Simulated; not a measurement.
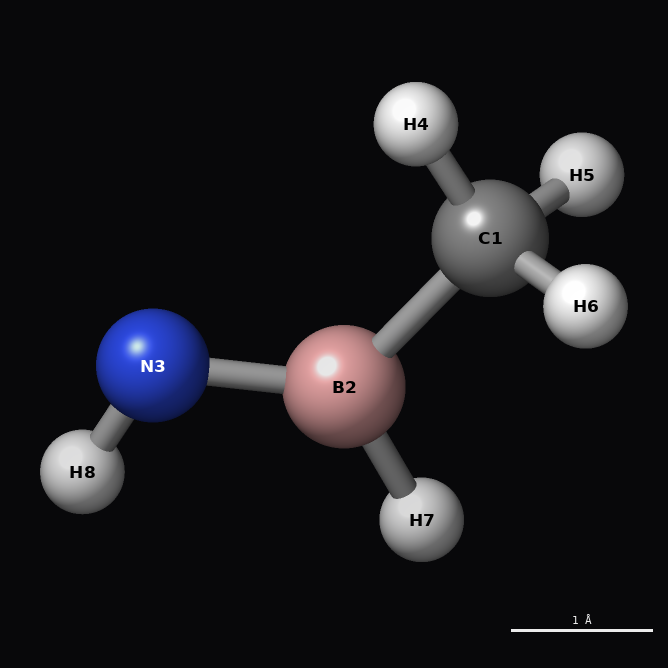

The atoms are numbered. Charge −1, singlet. Computed geometry: PBE0-D4/def2-TZVPD optimisation. No frequency run is at hand to confirm it as a minimum.

Which atoms are bonded, and how long are the bonds?

| bond | length (Å) |
| --- | --- |
| C1–B2 | 1.613 |
| C1–H4 | 1.097 |
| C1–H5 | 1.101 |
| C1–H6 | 1.101 |
| B2–N3 | 1.368 |
| B2–H7 | 1.250 |
| N3–H8 | 1.019 |

Run time: the PBE0-D4/def2-TZVPD run behind this (8 atoms in its input) took 14 s of wall time on 2 threads of Arm Neoverse V2. The host was shared, and the program was a development build.
